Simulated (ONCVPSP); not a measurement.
Pseudopotential generation, with input and output: Tc

System: technetium (Tc, Z = 43), core [Kr], reference valence 4d5 (an ion of charge +2), valence charge 7.
Method: ONCV potential, PBE, scalar-relativistic, made with ONCVPSP 4.0.1.

Input file:
```
# ATOM AND REFERENCE CONFIGURATION
# atsym  z   nc   nv     iexc    psfile
  Tc 43.00    8    1        4      upf
#
#   n    l    f
    1    0    2.00
    2    0    2.00
    2    1    6.00
    3    0    2.00
    3    1    6.00
    3    2   10.00
    4    0    2.00
    4    1    6.00
    4    2    5.00
#
# PSEUDOPOTENTIAL AND OPTIMIZATION
# lmax
    2
#
#   l,   rc,      ep,       ncon, nbas, qcut
    0    1.75    0.14    4    8    3.90
    1    1.95    0.10    4    8    4.00
    2    1.75    0.00    3    7    8.10
#
# LOCAL POTENTIAL
# lloc, lpopt,  rc(5),   dvloc0
    4    5    1.70    0.00
#
# VANDERBILT-KLEINMAN-BYLANDER PROJECTORs
# l, nproj, debl
    0    1    0.60
    1    1    3.70
    2    2    0.30
#
# MODEL CORE CHARGE
# icmod, fcfact, rcfact
    3    1.75    1.35
#
# LOG DERIVATIVE ANALYSIS
# epsh1, epsh2, depsh
   -2.00    5.00    0.02
#
# OUTPUT GRID
# rlmax, drl
    6.00    0.01
#
# TEST CONFIGURATIONS
# ncnf
    4
# nvcnf
#   n    l    f
    2
    4    2    5.00
    5    0    2.00
#
    2
    4    2    5.00
    5    0    1.00
#
    1
    4    2    4.00
#
    3
    4    2    4.00
    5    0    2.00
    5    1    1.00
#
```

Hardware: 1 CPU thread, shared host.

Command:
```bash
oncvpsp.x < Tc.dat > Tc.out
```

The program's output (extracts):
```
ONCVPSP  (Optimized Norm-Conservinng Vanderbilt PSeudopotential)
scalar-relativistic version 4.0.1

#   n    l    f        energy (Ha)
    1    0    2.00    -7.6751429E+02
    2    0    2.00    -1.1001149E+02
    2    1    6.00    -9.8520074E+01
    3    0    2.00    -1.9655070E+01
    3    1    6.00    -1.5882528E+01
    3    2   10.00    -9.7780414E+00
    4    0    2.00    -3.2932571E+00
    4    1    6.00    -2.2633495E+00
    4    2    5.00    -8.2690781E-01

Reference configufation results
  iterations    23
  all-electron total energy (Ha)   -4.28474682D+03

Begin loop to  construct optimized pseudo wave functions
and semi-local pseudopoentials for all angular momenta

WARNING wellstate: moderately localized bound state found for n= 5 l=  0
WARNING scattering state with energy  0.05000000
WARNING will be used for the first projector

   Wellstate for l =  0  n =  6
     eigenvalue =   0.0500
     asymptotic potential =   0.5500
     half-point radius =  4.5694

Calculating optimized projector #   1

 for l=   0

    Fraction of norm inside rc  0.062076
    Optimizing pswf for qcut=   3.90 a_B^-1,  ecut=   7.60 Ha

optimize: ERROR ps0norm > uunorm, code will stop
```

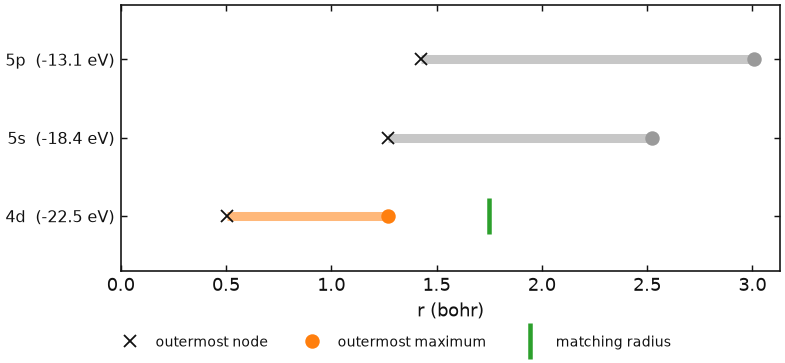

*Outer shells of the all-electron reference atom: each bar runs from the outermost node (or the nucleus) to the outermost maximum of u(r); the tick is the radius chosen for the pseudo-wave. Shells without a tick have no pseudo-wave of their own. Levels, nodes and maxima are from ld1.x, scalar-relativistic.*

- Radii against the shells: 4d: 1.75 bohr, outside the maximum.

What the run reported:

- outcome: ended with an error

Diagnosis:

The generator stopped with the message “optimize: ERROR ps0norm > uunorm, code will stop”. In words: the continuity conditions at rc already need more norm inside rc than the all-electron wave has, so norm conservation cannot be met. It was at work on the s channel when it stopped.

Cost: the ONCVPSP run behind this lasted 0.3 s of wall time on one thread (processor not recorded).
